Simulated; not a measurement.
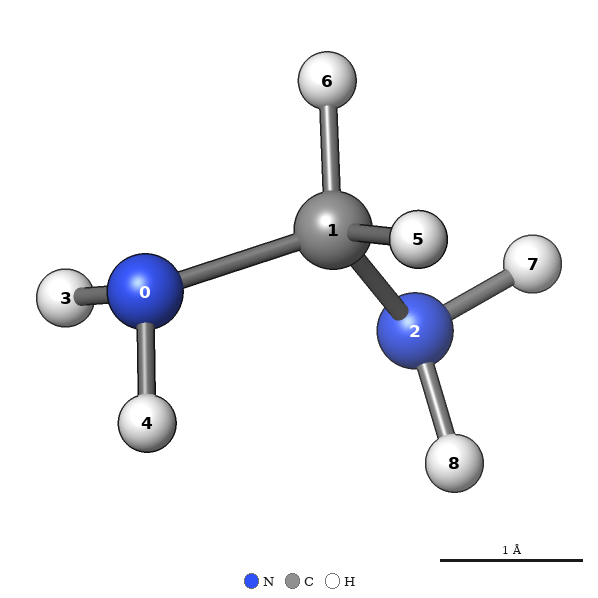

The picture shows the input geometry. Atoms are numbered from 0, in the order of the input.

The calculation was set up as follows.

```yaml
crystal:
  periodic: [false, false, false]
  atoms:
    - {symbol: N, position_ang: [-0.694151, 0.647090, -0.938122]}
    - {symbol: C, position_ang: [0.450392, 0.161483, -0.212026]}
    - {symbol: N, position_ang: [0.127022, -0.867808, 0.769902]}
    - {symbol: H, position_ang: [-1.240224, -0.139090, -1.271556]}
    - {symbol: H, position_ang: [-1.297122, 1.195312, -0.337289]}
    - {symbol: H, position_ang: [0.955841, 1.037452, 0.218311]}
    - {symbol: H, position_ang: [1.147825, -0.287482, -0.925413]}
    - {symbol: H, position_ang: [0.966534, -1.330393, 1.098885]}
    - {symbol: H, position_ang: [-0.327619, -0.462866, 1.580209]}
basis:
  gaussian: {orbitals: "6-31G*"}
hamiltonian: {xc: {name: r2SCAN}, dispersion: d4}
md: {timestep: 2 fs, n_steps: 20, ensemble: nvt_nose_hoover, temperature: 300, initial_velocities: maxwell_boltzmann, seed: 205}
```

It was started with:

```sh
dft run in.yaml --threads 2 --pin off --events-out ev --progress --plain --max-ram 4352MiB
```

What the program printed (its end):

```
mean field -4111.55656823 eV, -151.0969169695 hartree, gradient 1.7e-5 eV, S^2 0.000000; 1 other end points of the search recorded, 0 dependent functions left out
the calculation of the forces begins
reference -4111.55657367 eV, -151.0969171694 hartree; 13, 13 occupied and 44, 44 virtual orbitals, 799 factors
md step    20: t =    40.00 fs  T =   167.0 K  F+E_penalty+E_count = -4111.58165805 eV  E_kin = 0.151133 eV  conserved = -4111.44144743 eV  (45 SCF iters, 3 dispersion substeps)
Total energy: -4111.58166349 eV, -151.0978392031 hartree
Atom 0 at    -0.691340     0.646351    -0.954512 Å, force    -0.372451     0.385796     0.137752 eV/Å
Atom 1 at     0.437403     0.168814    -0.183983 Å, force    -0.023626     0.688740     0.102532 eV/Å
Atom 2 at     0.123885    -0.855000     0.763367 Å, force    -1.048498    -0.123725     2.370770 eV/Å
Atom 3 at    -1.165072    -0.180124    -1.344232 Å, force     0.049578     0.373799     0.309312 eV/Å
Atom 4 at    -1.362944     1.123861    -0.335252 Å, force     0.197418    -0.361851    -0.297024 eV/Å
Atom 5 at     1.010395     1.009925     0.241722 Å, force    -0.377666     0.302141    -0.003447 eV/Å
Atom 6 at     1.094603    -0.266774    -0.874321 Å, force     1.223081    -0.770679    -1.366782 eV/Å
Atom 7 at     0.871855    -1.509323     0.965842 Å, force     0.363130     0.034774    -0.309278 eV/Å
Atom 8 at    -0.084307    -0.419686     1.693787 Å, force    -0.010966    -0.528995    -0.943836 eV/Å
Dipole moment:     0.117737    -0.090646     0.354243 e Å
```

The calculation finished and met its thresholds.

The run behind this (9 atoms in its input) needed 31 s (wall time) on 2 threads of Arm Neoverse V1. The host was shared, and the program was a development build.
